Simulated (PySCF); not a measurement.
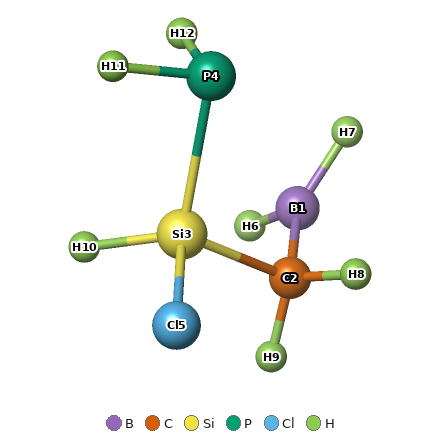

CH₇BClPSi, SMILES BC[Si@H](P)Cl. Vertical core-electron binding energies by ΔSCF (B3LYP, pcX-2 on the ionised atom, pcseg-1 elsewhere, spin-free X2C; PySCF 2.14.0, at a PBE0-D3(BJ)/def2-SVP geometry (no frequency check)), gas phase, against the vacuum level. One atom of each kind was ionised; within a panel, areas follow the number of like atoms and 2j + 1 (2p levels are split by first-order spin-orbit coupling, an approximation), Gaussians of 0.6 eV full width. Only the regions named are shown.

> Predict the Cl 2p photoelectron lines.

```
   level  atoms  binding energy (eV)
Cl 2p1/2    Cl5                207.1
Cl 2p3/2    Cl5                205.4
```

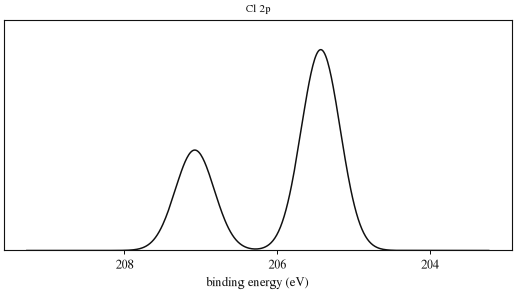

Note: one conformer of a flexible molecule.

The PySCF run behind this (12 atoms in its input) needed 65 s of wall time on one thread of Arm Neoverse V2, with a peak memory of 0.7 GiB. The host was shared with other jobs, which can slow a run.
